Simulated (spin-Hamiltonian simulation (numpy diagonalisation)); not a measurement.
# EPR spectrum of Tl²⁺

This powder spectrum is simulated, not measured: a spin Hamiltonian for Tl²⁺ (an ion with a single 6s electron) with chosen parameters was diagonalised for many field directions at 9.3 GHz.

Parameters: spin S = 1/2; g = 1.9970, 1.9943 and 2.0002 along x, y and z; A(²⁰⁵Tl) = 116500, 116300 and 116500 MHz along x, y and z; four neighbouring Cl atoms with an isotropic coupling of 29.1 MHz and a dipolar one of 1.70 MHz to ³⁵Cl; line width 20 mT from peak to peak.

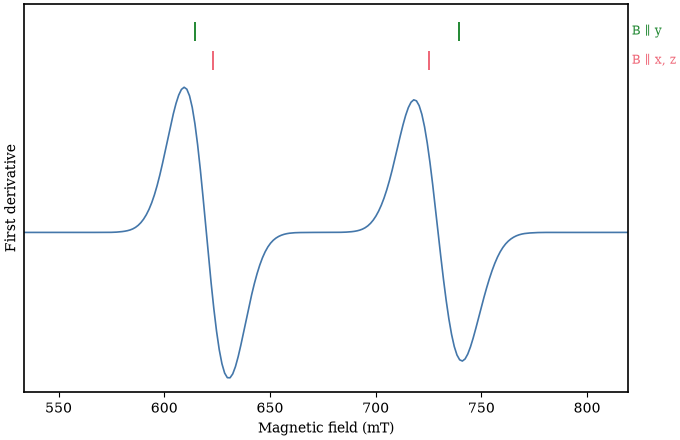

The marks above the curve show where single crystallites absorb with the field along the named axis, the nucleus included.

**Where do ²⁰⁵Tl atoms absorb, and why not evenly on both sides of 333 mT?** At 622.1 and 724.2 mT for a field along z. The hyperfine coupling of 116 GHz isn't small beside the microwave quantum of 9.3 GHz, so electron and nuclear spin don't follow the field separately.
